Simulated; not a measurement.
# TiSn: optical response

The task, for TiSn: find the equilibrium cell, relax to small forces and stress, compute the optical spectrum and estimate band transport.

Method: DFT PBEsol, scalar-relativistic, plane waves, PAW.

**1. The system as given**

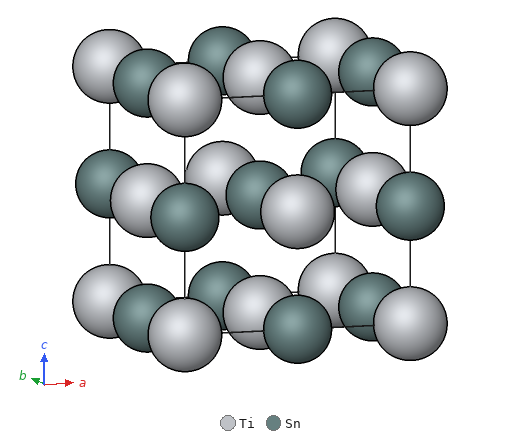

Start, viewed slightly off an axis; titanium light grey, tin teal. Atoms on the faces are drawn again on the opposite ones. The cell drawn here is the conventional one.

As a file:

```
CELL_PARAMETERS angstrom
0.00000 2.62614 2.62614
2.62614 0.00000 2.62614
2.62614 2.62614 0.00000
ATOMIC_POSITIONS crystal
Ti 0.00000 0.00000 0.00000
Sn 0.50000 0.50000 0.50000
```

This is a trial structure built by rule; it need not be a known or stable form of this composition.

**2. A first look at the start**

Input file input.yaml:

```yaml
crystal:
  lattice:
    - [0.0, 2.6261423729, 2.6261423729]
    - [2.6261423729, 0.0, 2.6261423729]
    - [2.6261423729, 2.6261423729, 0.0]
  atoms:
    - { symbol: Ti, position: [0.0, 0.0, 0.0] }
    - { symbol: Sn, position: [0.5, 0.5, 0.5] }
basis:
  ecutwfc: 420
kpoints:
  mp_grid: { grid: [6, 6, 6] }
hamiltonian:
  xc: pbesol
scf:
  occupations: { method: gaussian, width: 0.1 }
output:
  forces: true
  stress: true
  eigenvalues: true
```

The program printed, cut to the lines that bear on the results:

```text
Warning: RAYON_NUM_THREADS=1 ignored (pool sized by the plan → 1); use --threads N
[...]
Pseudopotentials: kind: paw
Pseudopotential: Ti, paw, valence charge 12, recommended cutoff 420 eV (normal), Ti.paw
Pseudopotential: Sn, paw, valence charge 14, recommended cutoff 420 eV (normal), Sn.paw
Functional definition: PBEsol
[...]
Crystal: 2 atoms, lattice volume = 36.223 Å³
Basis set: ecut = 420 eV, 725 PW (Γ), exchange–correlation on 50×50×50 points (8 copies of the dense FFT grid, shifted against one another)
Bands: 17, of which v1, the nominal top of the filled ones, is band 13 counted from 1 (12 counted from 0)
Symmetry: 48 space group operations
Space group: Fm-3m (ITA 225), of the structure as read, at distance tolerance 3.3e-5 Å
[...]
SCF converged after 6 iterations
Free energy (F): -8423.590727 eV
[...]
E sigma→0 (E₀):  -8423.588290 eV
Entropy (-TS):   -0.004874 eV (-2.437 meV/atom)
Fermi energy:    14.785945 eV
[...]
--- Forces (eV/Å), atoms counted from 1 ---
  atom   1  Ti    -0.00000000    -0.00000000    -0.00000000
  atom   2  Sn     0.00000000    -0.00000000    -0.00000000
[...]
--- Stress (GPa, compression-positive) ---
       18.886418       0.000000       0.000000
       -0.000000      18.886418       0.000000
        0.000000       0.000000      18.886418
  P = ⅓ Tr σ = 18.8864 GPa (188.864 kbar)
--- Band table (eV; the first three rows and the last of 16) ---
  k-point 0: bands = ["-41.8026", "-18.2138", "-18.2138", "-18.2138", "-6.1765", "-6.1765", "-6.0735", "-6.0735", "-6.0735", "4.1073", "14.9224", "14.9224", "14.9224", "15.5747", "15.5747", "19.1106", "19.1106"]
[...]
```

Wall time 1.2 s (1 thread of an x86-64 CPU, shared host); peak memory 0.35 GiB.

From the probe: pressure 18.9 GPa, largest force 0.00 eV/Å, gap on this mesh none (metal). Stress or forces are large, so a loose relaxation on a coarse mesh comes first.

**3. A loose first relaxation**

input.yaml: that of step 2 with these lines changed.

```diff
@@ -20 +20,6 @@
   eigenvalues: true
+relax:
+  adjacent_minimum: "off"
+  f_tol: 0.05
+  max_steps: 80
+  cell: { stress_tol: 0.5 }
```

The program printed:

```text
Warning: RAYON_NUM_THREADS=1 ignored (pool sized by the plan → 1); use --threads N
Engine: dft, x86_64-unknown-linux-gnu
[... 4 set-up lines as earlier in the session ...]
  exchange = pbesol_x
  correlation = pbesol_c
Crystal: 2 atoms, lattice volume = 36.223 Å³
Basis set: ecut = 420 eV, 725 PW (Γ), exchange–correlation on 50×50×50 points (8 copies of the dense FFT grid, shifted against one another)
Bands: 17, of which v1, the nominal top of the filled ones, is band 13 counted from 1 (12 counted from 0)
[... 2 set-up lines as earlier in the session ...]
k-points: 16 of 216
Non-local potential: Ti, projectors of the file, l = 0: 3, l = 1: 2, l = 2: 3, l = 3: 1
Non-local potential: Sn, projectors of the file, l = 0: 2, l = 1: 2, l = 2: 2, l = 3: 2
PAW form: soft (Blöchl's): semilocal exchange-correlation on the pseudo side does not see the compensation charge
PAW frozen core: Ti, regenerated for the run's functional, and the local potential with it (the file was generated under x = pbe(κ = 0.804, μ = 0.2195149727645171), c = pbe(β = 0.06672455060314922))
PAW frozen core: Sn, regenerated for the run's functional, and the local potential with it (the file was generated under x = pbe(κ = 0.804, μ = 0.2195149727645171), c = pbe(β = 0.06672455060314922))
PAW one-centre angular grid: Ti, 590 points (default); XC on 64 Gauss nodes
PAW one-centre angular grid: Sn, 590 points (default); XC on 64 Gauss nodes
Initial density: superposition of atomic densities (neutral atoms: chi_scale 0, normalization atom), corrected by the library's trained network
Initial wavefunctions: pseudopotential atomic-orbital guess
Functional: x = pbesol(κ = 0.804, μ = 0.12345679012345678), c = pbesol(β = 0.046)
SCF iter   1: F=—  HF=-8423.601047 eV  |F-HF|=—  |Δ(HF+E_count)|=         —  Δρ=1.05e-2  dr2=4.77e-2  ethr=1.77e-3  ⟨swp⟩=5.1  Hψ=1329  notcnv=0
preconditioner: auto → none  [insulator: Δε(μ)=0.226 eV  Ē_g=15.335 eV  σ=0.100 eV  W_gap=0.72  n_scr=14 (ndim 8)  ℏωp=26.2 eV  f_vac=0.000  D(μ)=1.01/eV (n_scr^D=8)  ε∞_Penn≈3.9]
SCF iter   2: F=—  HF=-8423.591671 eV  |F-HF|=—  |Δ(HF+E_count)|=   9.38e-3  Δρ=3.11e-3  dr2=4.73e-3  ethr=1.83e-4  ⟨swp⟩=2.0  Hψ=459  notcnv=0
SCF iter   3: F=—  HF=-8423.590728 eV  |F-HF|=—  |Δ(HF+E_count)|=   9.43e-4  Δρ=4.33e-4  dr2=4.08e-5  ethr=1.82e-5  ⟨swp⟩=1.9  Hψ=317  notcnv=0
SCF iter   4: F=—  HF=-8423.590726 eV  |F-HF|=—  |Δ(HF+E_count)|=   2.00e-6  Δρ=1.04e-4  dr2=2.05e-6  ethr=1.57e-7  ⟨swp⟩=2.0  Hψ=401  notcnv=0
iter 5 did not close the SCF: its close was put off for the readings that it lacked (scf_convergence_deferred on its scf_iter line)
SCF iter   5: F=-8423.590727 eV  HF=-8423.590727 eV  |F-HF|=5.94e-8  |Δ(HF+E_count)|=   3.14e-7  Δρ=2.52e-5  dr2=5.09e-8  ethr=7.89e-9  ⟨swp⟩=2.0  Hψ=408  notcnv=0
SCF iter   6: F=-8423.590727 eV  HF=-8423.590727 eV  |F-HF|=5.13e-10  |Δ(HF+E_count)|=   6.43e-8  Δρ=1.60e-6  dr2=8.00e-10  ethr=1.96e-10  ⟨swp⟩=2.2  Hψ=889  notcnv=0
SCF 1 converged in 6 iterations: F = -8423.590727 eV  dr2 = 8.00e-10
relax step   1: F+E_penalty+E_count = -8423.59072660 eV  Δ(F+E_penalty+E_count) = +0.000e0 eV  max|allowed force component| = 2.978e-29 eV/Å  Δτ_max = 0.0000 Å  P = +18.886 GPa  Ω = 36.223 Å³  (6 SCF iters, dr2 threshold 1.00e-7 eV, accepted)
Crystal: 2 atoms, lattice volume = 41.783 Å³
Basis set: ecut = 420 eV, 869 PW (Γ), exchange–correlation on 50×50×50 points (8 copies of the dense FFT grid, shifted against one another)
Initial density: handed on by an earlier stage of this run
Initial wavefunctions: those handed on with the density
iter 1 solved again at ethr=3.81e-4 eV; its pass at ethr=3.10e-3 eV (dr2=9.90e-2 eV) is discarded
SCF iter   1: F=—  HF=-8423.909704 eV  |F-HF|=—  |Δ(HF+E_count)|=         —  Δρ=1.14e-2  dr2=9.94e-2  ethr=3.81e-4  ⟨swp⟩=1.0  Hψ=1809  notcnv=0
preconditioner: auto → none  [insulator: Δε(μ)=0.192 eV  Ē_g=14.952 eV  σ=0.100 eV  W_gap=0.61  n_scr=14 (ndim 8)  ℏωp=24.4 eV  f_vac=0.000  D(μ)=0.96/eV (n_scr^D=8)  ε∞_Penn≈3.7]
SCF iter   2: F=—  HF=-8423.891175 eV  |F-HF|=—  |Δ(HF+E_count)|=   1.85e-2  Δρ=3.86e-3  dr2=1.01e-2  ethr=3.81e-4  ⟨swp⟩=2.0  Hψ=372  notcnv=0
SCF iter   3: F=—  HF=-8423.889532 eV  |F-HF|=—  |Δ(HF+E_count)|=   1.64e-3  Δρ=5.84e-4  dr2=1.43e-4  ethr=3.89e-5  ⟨swp⟩=1.9  Hψ=312  notcnv=0
SCF iter   4: F=—  HF=-8423.889556 eV  |F-HF|=—  |Δ(HF+E_count)|=   2.48e-5  Δρ=1.29e-4  dr2=3.35e-6  ethr=5.48e-7  ⟨swp⟩=2.2  Hψ=409  notcnv=0
iter 5 did not close the SCF: its close was put off for the readings that it lacked (scf_convergence_deferred on its scf_iter line)
SCF iter   5: F=-8423.889559 eV  HF=-8423.889559 eV  |F-HF|=2.28e-8  |Δ(HF+E_count)|=   3.05e-6  Δρ=2.42e-5  dr2=1.11e-7  ethr=1.29e-8  ⟨swp⟩=2.0  Hψ=417  notcnv=0
SCF iter   6: F=-8423.889560 eV  HF=-8423.889560 eV  |F-HF|=7.71e-10  |Δ(HF+E_count)|=   6.75e-8  Δρ=2.52e-6  dr2=1.18e-9  ethr=4.29e-10  ⟨swp⟩=2.6  Hψ=967  notcnv=0
SCF 2 converged in 6 iterations: F = -8423.889560 eV  dr2 = 1.18e-9
relax step   2: F+E_penalty+E_count = -8423.88955954 eV  Δ(F+E_penalty+E_count) = -2.988e-1 eV  max|allowed force component| = 2.156e-29 eV/Å  Δτ_max = 0.0000 Å  P = +0.513 GPa  Ω = 41.783 Å³  energy of the carried Pulay correction = -1.424e-3 eV  (6 SCF iters, dr2 threshold 2.00e-7 eV, accepted)
Crystal: 2 atoms, lattice volume = 41.963 Å³
iter 1 solved again at ethr=2.20e-7 eV; its pass at ethr=3.10e-3 eV (dr2=5.71e-5 eV) is discarded
SCF iter   1: F=—  HF=-8423.889869 eV  |F-HF|=—  |Δ(HF+E_count)|=         —  Δρ=2.68e-4  dr2=5.51e-5  ethr=2.20e-7  ⟨swp⟩=2.0  Hψ=1648  notcnv=0
preconditioner: auto → none  [insulator: Δε(μ)=0.195 eV  Ē_g=14.652 eV  σ=0.100 eV  W_gap=0.71  n_scr=14 (ndim 8)  ℏωp=24.3 eV  f_vac=0.000  D(μ)=1.03/eV (n_scr^D=8)  ε∞_Penn≈3.8]
SCF iter   2: F=—  HF=-8423.889862 eV  |F-HF|=—  |Δ(HF+E_count)|=   6.27e-6  Δρ=9.45e-5  dr2=5.58e-6  ethr=2.12e-7  ⟨swp⟩=2.3  Hψ=351  notcnv=0
iter 3 did not close the SCF: its close was put off for the readings that it lacked (scf_convergence_deferred on its scf_iter line)
SCF iter   3: F=-8423.889861 eV  HF=-8423.889861 eV  |F-HF|=5.40e-8  |Δ(HF+E_count)|=   8.91e-7  Δρ=1.73e-5  dr2=1.34e-7  ethr=2.15e-8  ⟨swp⟩=1.9  Hψ=309  notcnv=0
iter 4 did not close the SCF: its close was put off for the readings that it lacked (scf_convergence_deferred on its scf_iter line)
SCF iter   4: F=-8423.889861 eV  HF=-8423.889861 eV  |F-HF|=1.46e-9  |Δ(HF+E_count)|=  1.11e-10  Δρ=3.54e-6  dr2=2.74e-9  ethr=5.15e-10  ⟨swp⟩=2.1  Hψ=404  notcnv=0
iter 5 did not close the SCF: its close was put off for the readings that it lacked (scf_convergence_deferred on its scf_iter line)
SCF iter   5: F=-8423.889861 eV  HF=-8423.889861 eV  |F-HF|=0.00e0  |Δ(HF+E_count)|=   2.15e-9  Δρ=5.39e-7  dr2=6.71e-11  ethr=1.05e-11  ⟨swp⟩=2.0  Hψ=419  notcnv=0
SCF iter   6: F=-8423.889861 eV  HF=-8423.889861 eV  |F-HF|=1.82e-12  |Δ(HF+E_count)|=  3.27e-11  Δρ=6.47e-8  dr2=7.98e-13  ethr=1.00e-12  ⟨swp⟩=1.0  Hψ=753  notcnv=0
SCF 3 converged in 6 iterations: F = -8423.889861 eV  dr2 = 7.98e-13
relax step   3: F+E_penalty+E_count = -8423.88986137 eV  Δ(F+E_penalty+E_count) = -3.018e-4 eV  max|allowed force component| = 1.505e-29 eV/Å  Δτ_max = 0.0000 Å  P = +0.103 GPa  Ω = 41.963 Å³  energy of the carried Pulay correction = -1.467e-3 eV  (6 SCF iters, dr2 threshold 2.00e-7 eV, accepted)
Basis set: ecut = 420 eV, 869 PW (Γ), exchange–correlation on 54×54×54 points (8 copies of the dense FFT grid, shifted against one another)
Initial wavefunctions: pseudopotential atomic-orbital guess (no wavefunctions were taken with the density)
iter 1 solved again at ethr=2.26e-8 eV; its pass at ethr=3.10e-3 eV (dr2=5.88e-6 eV) is discarded
SCF iter   1: F=—  HF=-8423.891688 eV  |F-HF|=—  |Δ(HF+E_count)|=         —  Δρ=3.50e-4  dr2=1.90e-6  ethr=2.26e-8  ⟨swp⟩=3.5  Hψ=1964  notcnv=0
preconditioner: auto → none  [insulator: Δε(μ)=0.194 eV  Ē_g=14.645 eV  σ=0.100 eV  W_gap=0.71  n_scr=14 (ndim 8)  ℏωp=24.3 eV  f_vac=0.000  D(μ)=1.03/eV (n_scr^D=8)  ε∞_Penn≈3.8]
SCF iter   2: F=—  HF=-8423.891708 eV  |F-HF|=—  |Δ(HF+E_count)|=   1.97e-5  Δρ=1.74e-4  dr2=5.30e-7  ethr=7.32e-9  ⟨swp⟩=2.0  Hψ=477  notcnv=0
SCF iter   3: F=—  HF=-8423.891714 eV  |F-HF|=—  |Δ(HF+E_count)|=   6.43e-6  Δρ=1.63e-5  dr2=3.67e-8  ethr=2.04e-9  ⟨swp⟩=2.0  Hψ=478  notcnv=0
SCF iter   4: F=—  HF=-8423.891714 eV  |F-HF|=—  |Δ(HF+E_count)|=   4.00e-8  Δρ=2.97e-6  dr2=2.25e-9  ethr=1.41e-10  ⟨swp⟩=2.0  Hψ=410  notcnv=0
iter 5 did not close the SCF: its close was put off for the readings that it lacked (scf_convergence_deferred on its scf_iter line)
SCF iter   5: F=-8423.891714 eV  HF=-8423.891714 eV  |F-HF|=1.22e-10  |Δ(HF+E_count)|=  9.55e-10  Δρ=6.76e-7  dr2=1.37e-10  ethr=8.64e-12  ⟨swp⟩=2.0  Hψ=413  notcnv=0
SCF iter   6: F=-8423.891714 eV  HF=-8423.891714 eV  |F-HF|=5.46e-12  |Δ(HF+E_count)|=  4.55e-11  Δρ=7.49e-8  dr2=5.73e-13  ethr=1.00e-12  ⟨swp⟩=2.2  Hψ=940  notcnv=0
SCF 4 converged in 6 iterations: F = -8423.891714 eV  dr2 = 5.73e-13
relax step   4: F+E_penalty+E_count = -8423.89171443 eV  Δ(F+E_penalty+E_count) = -1.853e-3 eV  max|allowed force component| = 1.288e-29 eV/Å  Δτ_max = 0.0000 Å  P = +0.164 GPa  Ω = 41.963 Å³  stress off target by 1.64e-1 GPa  SCF on the basis re-selected at this cell (its energy is not comparable with the rows above)  (6 SCF iters)
basis re-selected at this cell: Δ(F+E_penalty+E_count) = -1.853e-3 eV, ΔP = +0.061 GPa vs the last step (what re-selecting the basis moved, of the pressure what is left beyond the Pulay correction that the steps carried, after the strain that the cell walked since its last selection, with what the two solves' SCF thresholds leave and, on support functions, any second-order correction that the steps lacked; it is no measure of the basis error at this ecutwfc). The dense FFT grid was sized anew with the basis: this SCF ran on 27×27×27 points, the steps before it on 25×25×25, so part of this shift can come from that change (see relax.cell in the input reference). This SCF's stress stands 1.64e-1 GPa from its target on what of the cell is left free (relax.cell.stress_tol is 5.00e-1 GPa) and its largest allowed force component is 1.29e-29 eV/Å (relax.f_tol is 5.00e-2 eV/Å): within both
SCF converged after 6 iterations
Free energy (F): -8423.891714 eV
Harris-Foulkes:  -8423.891714 eV  (|F-HF|=5.46e-12)
Internal energy: -8423.886578 eV  (E = F + TS)
E sigma→0 (E₀):  -8423.889146 eV
Entropy (-TS):   -0.005137 eV (-2.568 meV/atom)
Fermi energy:    12.343473 eV
--- Per-component energies (eV) ---
  E_band       = -226.307105
  E_kinetic    = 461.872080
  E_local      = -1655.341189  (includes V_loc(G=0)·N_el)
  E_nonlocal   = -19.382773
  E_hartree    = 867.033095
  E_xc         = -476.544975
  E_vxc        = -219.387604  (∫ρ·V_xc dr)
  E_paw        = -5089.413839  (= ΣΔE_a)
  E_vpaw       = -528.133916  (= ΣTr[D̂ρ^β])
  E_aug_tail   = 0.000100  (compensation charges beyond the density's cutoff)
  E_ewald      = -2512.533301
  E_core_change = 0.424224  (= ΣΔE_core)
  E_smearing   = -0.005137  (= −TS)
  E_closure    = -0.000000  (closes the sum)
  Σ components = -8423.891714   (vs F -8423.891714, Δ=0.00e0)
--- Forces (eV/Å), atoms counted from 1 ---
  atom   1  Ti    -0.00000000     0.00000000    -0.00000000
  atom   2  Sn     0.00000000     0.00000000     0.00000000
  max |Σ_I F_I| component: 2.47e-29 eV/Å
--- Stress (GPa, compression-positive) ---
        0.163708      -0.000000      -0.000000
       -0.000000       0.163708      -0.000000
       -0.000000      -0.000000       0.163708
  P = ⅓ Tr σ = 0.1637 GPa (1.637 kbar)
--- Band table (eV; the first three rows and the last of 16) ---
  k-point 0: bands = ["-44.5726", "-20.9459", "-20.9459", "-20.9459", "-8.4385", "-8.4385", "-8.3632", "-8.3632", "-8.3632", "2.4679", "12.4955", "12.4955", "12.4955", "12.9382", "12.9382", "15.9228", "15.9228"]
  k-point 1: bands = ["-44.5719", "-20.9562", "-20.9487", "-20.9487", "-8.4288", "-8.4288", "-8.3599", "-8.3549", "-8.3549", "2.8938", "11.6545", "12.1230", "12.1230", "12.7913", "12.7913", "14.7466", "16.8161"]
  k-point 2: bands = ["-44.5705", "-20.9768", "-20.9543", "-20.9543", "-8.4110", "-8.4110", "-8.3532", "-8.3366", "-8.3366", "4.0910", "9.3244", "11.2429", "11.2429", "13.1885", "13.1885", "14.0289", "18.1437"]
  k-point 15: bands = ["-44.5691", "-20.9755", "-20.9653", "-20.9640", "-8.4383", "-8.4036", "-8.3659", "-8.3250", "-8.3056", "5.5799", "9.2494", "10.2581", "10.8210", "13.4653", "13.7801", "13.8057", "14.0270"]
--- Relaxed structure (3 steps of the walk, 3 accepted, 1 SCFs on fresh bases) ---
  F+E_penalty+E_count = -8423.89171443 eV   max|allowed force component| = 1.288e-29 eV/Å   (the final SCF, on the basis selected at the relaxed cell)
  cell:  # Å, volume = 41.9628 Å³
    - [-1.958533625144242e-34, 2.758109299589734, 2.758109299589734]
    - [2.758109299589734, 3.170948927951666e-36, 2.758109299589734]
    - [2.758109299589734, 2.758109299589734, 4.763252688231539e-36]
  atoms:
    - { symbol: Ti, position: [4.43076767939927e-35, 1.5278509239051825e-36, -5.958618603329163e-35] }
    - { symbol: Sn, position: [0.5, 0.5, 0.5] }
```

It took 3.5 s on 1 thread of an x86-64 CPU, shared host; peak memory 0.38 GiB.

The steps of the relaxation:

| step | energy from step 1 (eV/cell) | largest force component (eV/Å) | pressure (GPa) | volume (Å³) |
| --- | --- | --- | --- | --- |
| 1 | 0.0000 | 0.0000 | 18.89 | 36.22 |
| 2 | -0.2988 | 0.0000 | 0.51 | 41.78 |
| 3 | -0.2991 | 0.0000 | 0.10 | 41.96 |
| 4 | -0.3010 | 0.0000 | 0.16 | 41.96 |

Step 1 is the start. Step 4 repeats the geometry before it on a plane-wave basis chosen anew for that cell, so its energy need not be comparable with the rows above.

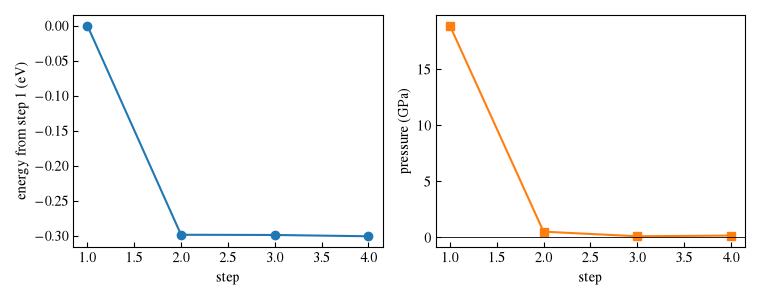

Energy and pressure along the relaxation.

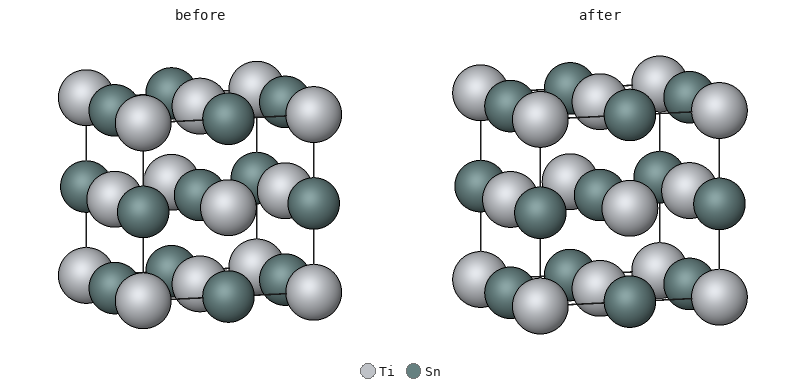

The structure before (left) and after (right) the relaxation, drawn at the same scale.

Lengths and angles in the start's conventional setting:

|  | before | after | change |
| --- | --- | --- | --- |
| a (Å) | 5.252 | 5.516 | +5.0 % |
| b (Å) | 5.252 | 5.516 | +5.0 % |
| c (Å) | 5.252 | 5.516 | +5.0 % |
| volume (Å³/atom) | 18.11 | 20.98 | +15.8 % |
| shortest distance (Å) | 2.626 | 2.758 | +5.0 % |
| space group (0.01 Å) | Fm-3m | Fm-3m | same |

Forces and stress were held to the start's 48 operations: a distortion of lower symmetry was not tested.

(Continued in part 2 of 4.)
